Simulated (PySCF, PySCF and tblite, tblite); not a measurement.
# C5H10O2Si: a path driven as rotation about a bond, and NMR exchange

Aim: the barrier and rate of rotation about a bond in C5H10O2Si (`CC(=O)/C=C(/C)O[SiH3]`), and what it does to NMR lines.

Programs: PySCF 2.14.0 with density-fitted response routines of our own, and tblite 0.8.0. All values are computed, except where a source is named. Atoms count from 0 throughout.

### 1 The molecule as given

18 atoms, charge 0, multiplicity 1; geometry from: force field or distance geometry start.

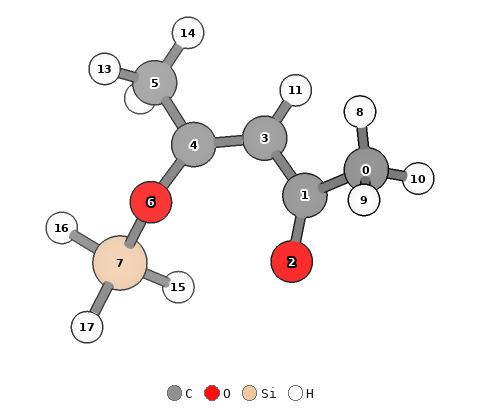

The starting geometry (carbon grey, oxygen red, silicon light orange, hydrogen white), atoms numbered.

### 2 GFN2-xTB relaxation, start minimum

What the job is given:

```
{"job": {"xc": "GFN2-xTB", "basis": "xTB", "kind": "relax"}, "charge": 0, "multiplicity": 1}
C      3.128400     0.025700     0.125300
C      1.691700    -0.458200     0.106700
O      1.415800    -1.585100     0.534800
C      0.679700     0.463100    -0.480400
C     -0.607400     0.496400    -0.076800
C     -1.572000     1.505400    -0.659200
O     -1.072800    -0.250800     0.978300
Si    -2.148900    -1.494400     0.732000
H      3.165200     1.113400     0.025200
H      3.580500    -0.238100     1.084200
H      3.665100    -0.435000    -0.700300
H      1.048200     1.124900    -1.235200
H     -2.335400     1.015200    -1.257000
H     -2.060300     2.055900     0.146000
H     -1.061500     2.248800    -1.288700
H     -1.733400    -2.353800    -0.398000
H     -3.479300    -0.915400     0.387000
H     -2.312500    -2.311800     1.964400
```

Run with:

```console
> OMP_NUM_THREADS=1 python ens_run.py task.json out
```

The driver reads the study from task.json and runs its stages one after another.

The log of the run:

```text
step      E/eV     max force
  0    -698.99262    1.801
  1    -699.05386    1.922
  2    -699.10540    0.704
  3    -699.13953    0.499
  4    -699.15743    0.430
  5    -699.16802    0.364
  6    -699.18423    0.332
  7    -699.19899    0.471
  8    -699.20981    0.320
  9    -699.21795    0.191
 10    -699.22556    0.230
 11    -699.23221    0.293
 12    -699.23711    0.213
 13    -699.24051    0.148
 14    -699.24380    0.152
 15    -699.24744    0.229
 16    -699.25044    0.203
 17    -699.25247    0.100
 18    -699.25431    0.150
 19    -699.25641    0.161
 20    -699.25875    0.135
 21    -699.26117    0.120
 22    -699.26351    0.116
 23    -699.26586    0.124
 24    -699.26847    0.134
 25    -699.27122    0.128
 26    -699.27382    0.121
 27    -699.27617    0.128
 28    -699.27818    0.121
 29    -699.27971    0.079
 30    -699.28070    0.075
 31    -699.28128    0.055
 32    -699.28175    0.054
 33    -699.28222    0.051
 34    -699.28266    0.053
 35    -699.28303    0.054
 36    -699.28338    0.046
 37    -699.28378    0.057
 38    -699.28424    0.052
 39    -699.28472    0.059
 40    -699.28516    0.055
 41    -699.28558    0.047
 42    -699.28603    0.050
 43    -699.28664    0.059
 44    -699.28761    0.088
 45    -699.28923    0.125
 46    -699.29149    0.136
 47    -699.29407    0.113
 48    -699.29640    0.116
 49    -699.29819    0.109
 50    -699.29995    0.101
 51    -699.29982    0.234
 52    -699.30270    0.070
 53    -699.30364    0.069
 54    -699.30494    0.065
 55    -699.30561    0.069
 56    -699.30726    0.073
 57    -699.30802    0.069
 58    -699.30878    0.085
 59    -699.30951    0.085
 60    -699.31051    0.072
 61    -699.31159    0.084
 62    -699.31269    0.096
 63    -699.31371    0.075
 64    -699.31364    0.171
 65    -699.31530    0.067
 66    -699.31597    0.063
 67    -699.31728    0.061
 68    -699.31771    0.110
 69    -699.31834    0.059
 70    -699.31914    0.050
 71    -699.31951    0.051
 72    -699.31996    0.059
 73    -699.32027    0.047
 74    -699.32053    0.026
 75    -699.32068    0.025
 76    -699.32081    0.028
 77    -699.32100    0.033
 78    -699.32128    0.036
 79    -699.32158    0.040
 80    -699.32179    0.036
 81    -699.32193    0.026
 82    -699.32205    0.032
 83    -699.32221    0.033
 84    -699.32242    0.038
 85    -699.32267    0.045
 86    -699.32300    0.049
 87    -699.32351    0.057
 88    -699.32442    0.069
 89    -699.32600    0.116
 90    -699.32614    0.185
 91    -699.33009    0.113
 92    -699.33261    0.124
 93    -699.33599    0.145
 94    -699.33797    0.185
 95    -699.34043    0.143
 96    -699.34458    0.155
 97    -699.34641    0.086
 98    -699.34774    0.065
 99    -699.35020    0.088
100    -699.35109    0.087
101    -699.35281    0.079
102    -699.35381    0.077
103    -699.35477    0.084
104    -699.35545    0.076
105    -699.35606    0.057
106    -699.35669    0.058
107    -699.35738    0.075
108    -699.35813    0.067
109    -699.35899    0.069
110    -699.35995    0.069
111    -699.36125    0.085
112    -699.36305    0.126
113    -699.36548    0.146
114    -699.36826    0.129
115    -699.37073    0.119
116    -699.37245    0.107
117    -699.37381    0.147
118    -699.37610    0.135
119    -699.37930    0.130
120    -699.38233    0.124
121    -699.38456    0.158
122    -699.38929    0.161
123    -699.39037    0.359
124    -699.40057    0.216
125    -699.40850    0.192
126    -699.41199    0.405
127    -699.42155    0.378
128    -699.43793    0.216
129    -699.44633    0.239
130    -699.45442    0.267
131    -699.46733    0.276
132    -699.47300    0.248
133    -699.47933    0.191
134    -699.48641    0.202
135    -699.49614    0.221
136    -699.50189    0.192
137    -699.50586    0.121
138    -699.50862    0.151
139    -699.51157    0.115
140    -699.51495    0.129
141    -699.51887    0.151
142    -699.52196    0.140
143    -699.52571    0.124
144    -699.52953    0.144
145    -699.53382    0.214
146    -699.53792    0.288
147    -699.54079    0.152
148    -699.54422    0.109
149    -699.54643    0.110
150    -699.54810    0.151
151    -699.55002    0.134
152    -699.55193    0.107
153    -699.55356    0.116
154    -699.55480    0.078
155    -699.55584    0.062
156    -699.55643    0.062
157    -699.55689    0.051
158    -699.55736    0.053
159    -699.55793    0.070
160    -699.55871    0.065
161    -699.55969    0.064
162    -699.56086    0.066
163    -699.56215    0.079
164    -699.56354    0.091
165    -699.56494    0.074
166    -699.56620    0.065
167    -699.56701    0.065
168    -699.56754    0.107
169    -699.56808    0.058
170    -699.56862    0.048
171    -699.56895    0.037
172    -699.56919    0.021
173    -699.56926    0.017
174    -699.56933    0.015
175    -699.56937    0.017
176    -699.56942    0.017
177    -699.56946    0.017
178    -699.56950    0.013
179    -699.56954    0.015
180    -699.56959    0.015
181    -699.56962    0.013
182    -699.56965    0.009
183    -699.56966    0.007
184    -699.56967    0.006
185    -699.56968    0.007
186    -699.56970    0.008
187    -699.56971    0.007
188    -699.56972    0.009
189    -699.56973    0.011
190    -699.56975    0.012
191    -699.56977    0.012
192    -699.56979    0.010
193    -699.56981    0.008
194    -699.56983    0.008
195    -699.56984    0.007
196    -699.56985    0.008
197    -699.56987    0.011
198    -699.56989    0.013
199    -699.56994    0.018
200    -699.57001    0.022
201    -699.57011    0.026
202    -699.57023    0.028
203    -699.57038    0.033
204    -699.57057    0.037
205    -699.57036    0.091
206    -699.57090    0.035
207    -699.57099    0.021
208    -699.57108    0.016
209    -699.57112    0.014
210    -699.57118    0.020
211    -699.57121    0.017
212    -699.57123    0.010
213    -699.57124    0.006
214    -699.57125    0.006
215    -699.57126    0.006
216    -699.57126    0.005
217    -699.57127    0.004
218    -699.57127    0.004
219    -699.57127    0.004
220    -699.57128    0.003
```

Gain 0.579 eV; displacement 0.76 Å root mean square.

### 3 Relaxed scan, rotation

What the job is given:

```
{"job": {"xc": "GFN2-xTB", "basis": "xTB", "coordinate": [["t", [3, 4, 6, 7], 0.5], ["t", [5, 4, 6, 7], 0.5]], "kind": "drive"}, "charge": 0, "multiplicity": 1}
C      2.797424    -0.276618     0.169490
C      1.296540    -0.441598     0.215021
O      0.804020    -1.469577     0.668035
C      0.533351     0.659235    -0.294862
C     -0.825089     0.690040    -0.332042
C     -1.549222     1.887245    -0.881264
O     -1.630710    -0.247837     0.079716
Si    -1.546324    -1.763178     0.775761
H      3.087466     0.595154     0.752529
H      3.281976    -1.161861     0.572145
H      3.118295    -0.120099    -0.858271
H      1.077508     1.510586    -0.669934
H     -2.242033     1.564941    -1.656637
H     -2.139105     2.343545    -0.087466
H     -0.860260     2.620769    -1.286987
H     -1.085844    -2.777708    -0.158613
H     -3.016357    -1.890703     0.819375
H     -1.110394    -1.716017     2.162346
```

The log of the run:

```text
point  coordinate     E/eV
  0    -74.600     -699.56680
  1    -59.700     -699.55205
  2    -45.000     -699.51839
  3    -30.100     -699.46092
  4    -15.200     -699.38772
  5      0.100     -699.33213
  6     15.400     -699.31515
  7     30.500     -699.31453
  8     45.500     -699.31616
  9     60.400     -699.31245
 10     75.400     -699.31193
 11     90.400     -699.30510
```

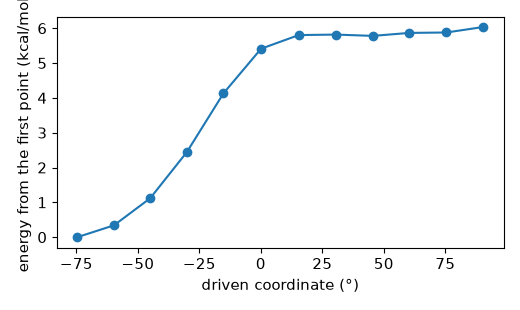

Energy along the scan.

### 4 Nudged elastic band, leg 1

Changed since step 3:

```diff
@@ -1,2 +1,2 @@
-{"job": {"xc": "GFN2-xTB", "basis": "xTB", "coordinate": [["t", [3, 4, 6, 7], 0.5], ["t", [5, 4, 6, 7], 0.5]], "kind": "drive"}, "charge": 0, "multiplicity": 1}
+{"job": {"xc": "GFN2-xTB", "basis": "xTB", "kind": "neb"}, "charge": 0, "multiplicity": 1}
 C      2.797424    -0.276618     0.169490
```

The log of the run:

```text
image   E - E0 / eV
  0       0.0000
  1       0.0435
  2       0.1889
  3       0.2553
  4       0.2564
  5       0.2474
  6       0.2402
```

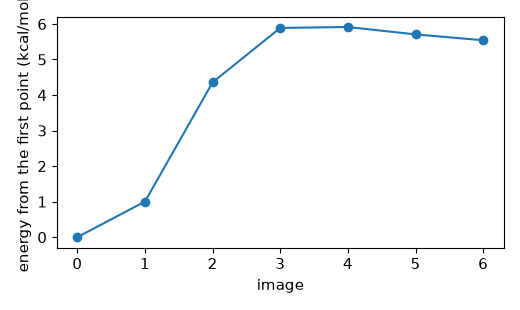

Energy along the band.

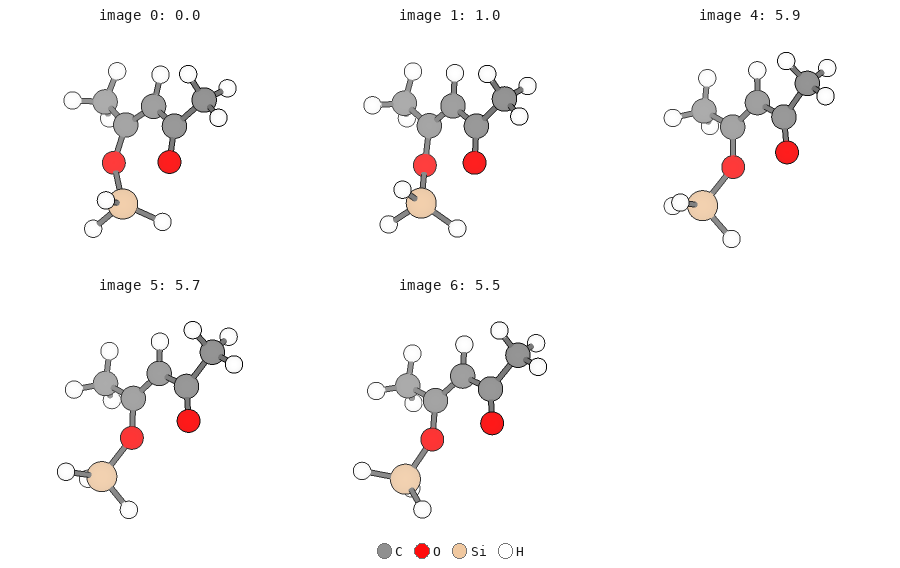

Images along the band, with energies in kcal/mol.

### 5 Saddle search, leg 1

What the job is given:

```
{"job": {"xc": "GFN2-xTB", "basis": "xTB", "kind": "saddle"}, "charge": 0, "multiplicity": 1}
C      3.165332     0.008529     0.034616
C      1.727274    -0.469390     0.044651
O      1.435099    -1.605230     0.352978
C      0.758736     0.562907    -0.322087
C     -0.576802     0.374766    -0.330857
C     -1.546623     1.477228    -0.631261
O     -1.101707    -0.817687    -0.099078
Si    -2.300580    -1.527645     0.732311
H      3.279418     0.853423     0.710268
H      3.823010    -0.798044     0.347057
H      3.439171     0.332314    -0.967290
H      1.147425     1.538287    -0.568599
H     -2.191786     1.180678    -1.456652
H     -2.179240     1.646470     0.240124
H     -1.031804     2.397718    -0.886057
H     -2.235851    -2.867636     0.179932
H     -3.585646    -0.870102     0.456682
H     -2.025426    -1.416585     2.163263
```

The log of the run:

```text
step      E/eV     max force
  0    -699.31485   0.0203
  1    -699.31607   0.0463
  2    -699.31611   0.0174
  3    -699.31627   0.0216
  4    -699.31631   0.0060
  5    -699.31631   0.0014
lowest wavenumbers (cm-1): -47.3 45.9 79.2 114.9 120.5 129.2
```

Point group C1; 1 imaginary mode, 47i cm⁻¹, carried by Si7, O6, H17, H16. Steps downhill from it reached both ends.

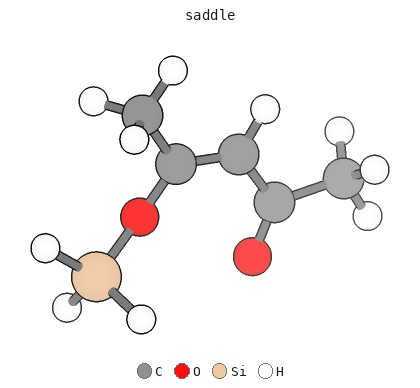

The saddle point.

### 6 Shieldings, start: PBE0/pcSseg-1 in tetrahydrofuran

What the job is given:

```
{"job": {"kind": "nmr", "xc": "PBE0", "basis": "pcSseg-1", "solvent": "tetrahydrofuran", "pop": false}, "charge": 0, "multiplicity": 1}
C      2.797424    -0.276618     0.169490
C      1.296540    -0.441598     0.215021
O      0.804020    -1.469577     0.668035
C      0.533351     0.659235    -0.294862
C     -0.825089     0.690040    -0.332042
C     -1.549222     1.887245    -0.881264
O     -1.630710    -0.247837     0.079716
Si    -1.546324    -1.763178     0.775761
H      3.087466     0.595154     0.752529
H      3.281976    -1.161861     0.572145
H      3.118295    -0.120099    -0.858271
H      1.077508     1.510586    -0.669934
H     -2.242033     1.564941    -1.656637
H     -2.139105     2.343545    -0.087466
H     -0.860260     2.620769    -1.286987
H     -1.085844    -2.777708    -0.158613
H     -3.016357    -1.890703     0.819375
H     -1.110394    -1.716017     2.162346
```

The log of the run:

```text
coarse grid: 15432 points
cycle   1  E = -635.7151018787  dE =  1.175e+00  |g| = 9.226e-01  |ddm| = 3.815e+00
cycle   2  E = -635.4090578233  dE =  3.060e-01  |g| = 1.574e+00  |ddm| = 2.080e+00
cycle   3  E = -635.8629476785  dE = -4.539e-01  |g| = 2.332e-01  |ddm| = 1.570e+00
cycle   4  E = -635.8737591593  dE = -1.081e-02  |g| = 6.258e-02  |ddm| = 2.290e-01
cycle   5  E = -635.8743217576  dE = -5.626e-04  |g| = 2.663e-02  |ddm| = 5.750e-02
cycle   6  E = -635.8744566832  dE = -1.349e-04  |g| = 4.953e-03  |ddm| = 2.281e-02
cycle   7  E = -635.8744608042  dE = -4.121e-06  |g| = 2.004e-03  |ddm| = 5.069e-03
final grid: 144104 points
cycle   8  E = -635.9415786545  dE = -1.501e-05  |g| = 1.407e-02  |ddm| = 3.088e-02
cycle   9  E = -635.9414985891  dE =  8.007e-05  |g| = 2.504e-02  |ddm| = 2.877e-02
cycle  10  E = -635.9416152783  dE = -1.167e-04  |g| = 1.987e-03  |ddm| = 2.006e-02
cycle  11  E = -635.9416160420  dE = -7.637e-07  |g| = 4.049e-04  |ddm| = 1.715e-03
cycle  12  E = -635.9416160682  dE = -2.616e-08  |g| = 1.582e-04  |ddm| = 4.319e-04
cycle  13  E = -635.9416160728  dE = -4.664e-09  |g| = 3.642e-05  |ddm| = 1.544e-04
cycle  14  E = -635.9416160731  dE = -2.890e-10  |g| = 1.135e-05  |ddm| = 4.056e-05
converged SCF energy = -635.9416160731

GIAO shielding tensors (ppm)
atom      isotropic    diamagn.    paramagn.     s11        s22        s33       span
  0 C      154.312     251.719     -97.407    130.814    140.765    191.356     60.542
  1 C      -17.481     250.591    -268.071    -89.677    -68.815    106.050    195.727
  2 O     -158.353     409.526    -567.879   -510.368   -272.035    307.343    817.711
  3 C       81.274     264.024    -182.750    -21.622    125.991    139.453    161.075
  4 C        3.975     251.301    -247.326   -100.536      8.876    103.584    204.120
  5 C      158.140     249.673     -91.533    136.224    148.084    190.113     53.889
  6 O      188.251     398.848    -210.597     63.720    138.918    362.115    298.395
  7 Si     409.548     877.833    -468.285    345.953    403.758    478.933    132.980
  8 H       29.278      29.355      -0.077     26.138     28.583     33.113      6.975
  9 H       30.018      28.985       1.033     26.654     28.564     34.837      8.183
 10 H       29.280      29.348      -0.068     26.130     28.602     33.108      6.977
 11 H       26.004      36.557     -10.553     22.771     23.944     31.298      8.527
 12 H       29.582      28.434       1.149     26.095     27.998     34.654      8.559
 13 H       29.440      28.350       1.090     26.175     27.580     34.566      8.391
 14 H       29.886      29.852       0.034     25.802     29.225     34.632      8.830
 15 H       26.188      30.079      -3.891     22.801     25.765     29.998      7.198
 16 H       27.012      29.247      -2.235     23.119     26.504     31.414      8.296
 17 H       26.194      30.092      -3.899     22.800     25.795     29.987      7.186
```

Wall time 31 s (1 thread of Intel Xeon at 2.80GHz, shared host); peak memory 0.98 GiB.

In short: HOMO -7.11 eV, LUMO -1.42 eV; dipole 4.37 D.

### 7 Shieldings, saddle of leg 1: PBE0/pcSseg-1 in tetrahydrofuran

What the job is given:

```
{"job": {"kind": "nmr", "xc": "PBE0", "basis": "pcSseg-1", "solvent": "tetrahydrofuran", "pop": false}, "charge": 0, "multiplicity": 1}
C      3.155057     0.006174     0.036628
C      1.716683    -0.469622     0.077030
O      1.424724    -1.600554     0.402025
C      0.748529     0.563549    -0.289086
C     -0.583864     0.369246    -0.348065
C     -1.547631     1.474499    -0.658488
O     -1.116582    -0.829584    -0.162389
Si    -2.279839    -1.528036     0.729646
H      3.286589     0.837781     0.725739
H      3.822008    -0.804941     0.315122
H      3.399250     0.351320    -0.965762
H      1.137847     1.546673    -0.501362
H     -2.194284     1.175084    -1.481774
H     -2.179143     1.653162     0.211420
H     -1.026947     2.390067    -0.919346
H     -2.274147    -2.860148     0.155494
H     -3.561294    -0.836047     0.528628
H     -1.926956    -1.438622     2.144541
```

The log of the run:

```text
coarse grid: 15432 points
cycle   1  E = -635.6851902680  dE =  1.135e+00  |g| = 9.738e-01  |ddm| = 3.797e+00
cycle   2  E = -635.3341609637  dE =  3.510e-01  |g| = 1.673e+00  |ddm| = 2.617e+00
cycle   3  E = -635.8550461887  dE = -5.209e-01  |g| = 2.211e-01  |ddm| = 2.004e+00
cycle   4  E = -635.8647806332  dE = -9.734e-03  |g| = 6.952e-02  |ddm| = 2.192e-01
cycle   5  E = -635.8655689364  dE = -7.883e-04  |g| = 2.577e-02  |ddm| = 6.244e-02
cycle   6  E = -635.8657019365  dE = -1.330e-04  |g| = 4.036e-03  |ddm| = 2.033e-02
cycle   7  E = -635.8657047826  dE = -2.846e-06  |g| = 1.302e-03  |ddm| = 3.493e-03
final grid: 144104 points
cycle   8  E = -635.9328399933  dE = -2.109e-05  |g| = 1.393e-02  |ddm| = 3.663e-02
cycle   9  E = -635.9327656651  dE =  7.433e-05  |g| = 2.438e-02  |ddm| = 2.934e-02
cycle  10  E = -635.9328760822  dE = -1.104e-04  |g| = 2.220e-03  |ddm| = 2.033e-02
cycle  11  E = -635.9328770335  dE = -9.513e-07  |g| = 3.645e-04  |ddm| = 1.830e-03
cycle  12  E = -635.9328770537  dE = -2.018e-08  |g| = 1.542e-04  |ddm| = 3.900e-04
cycle  13  E = -635.9328770581  dE = -4.417e-09  |g| = 3.248e-05  |ddm| = 1.346e-04
cycle  14  E = -635.9328770583  dE = -1.928e-10  |g| = 1.351e-05  |ddm| = 3.778e-05
converged SCF energy = -635.9328770583

GIAO shielding tensors (ppm)
atom      isotropic    diamagn.    paramagn.     s11        s22        s33       span
  0 C      152.302     252.735    -100.433    127.956    137.327    191.624     63.669
  1 C      -13.654     245.487    -259.141    -93.835    -49.267    102.139    195.974
  2 O     -247.398     407.228    -654.626   -770.262   -330.427    358.495   1128.757
  3 C       74.028     263.737    -189.710    -27.565    115.908    133.740    161.306
  4 C       13.395     252.631    -239.236    -84.643     21.534    103.293    187.936
  5 C      162.239     250.231     -87.993    145.529    152.871    188.317     42.788
  6 O      202.687     403.402    -200.715     65.213    185.193    357.655    292.441
  7 Si     391.123     881.186    -490.063    352.302    363.752    457.316    105.014
  8 H       29.252      29.558      -0.305     26.185     28.951     32.620      6.435
  9 H       30.057      28.266       1.791     26.815     28.484     34.873      8.058
 10 H       29.256      29.149       0.108     26.156     28.952     32.662      6.507
 11 H       25.777      36.484     -10.706     22.027     23.755     31.550      9.523
 12 H       29.618      29.242       0.376     25.935     28.001     34.916      8.981
 13 H       29.419      29.978      -0.560     25.704     28.343     34.208      8.504
 14 H       29.719      30.376      -0.657     25.479     28.877     34.799      9.320
 15 H       26.703      30.002      -3.300     23.338     25.223     31.547      8.209
 16 H       26.484      29.451      -2.967     22.966     25.741     30.744      7.778
 17 H       26.771      30.448      -3.677     23.637     25.246     31.430      7.793
```

Run time: 31 s. Hardware: 1 thread of Intel Xeon at 2.80GHz, shared host; peak memory 0.93 GiB.

Key values: HOMO -6.93 eV, LUMO -1.08 eV; dipole 4.58 D.

(Part 1 of 2 ends here.)
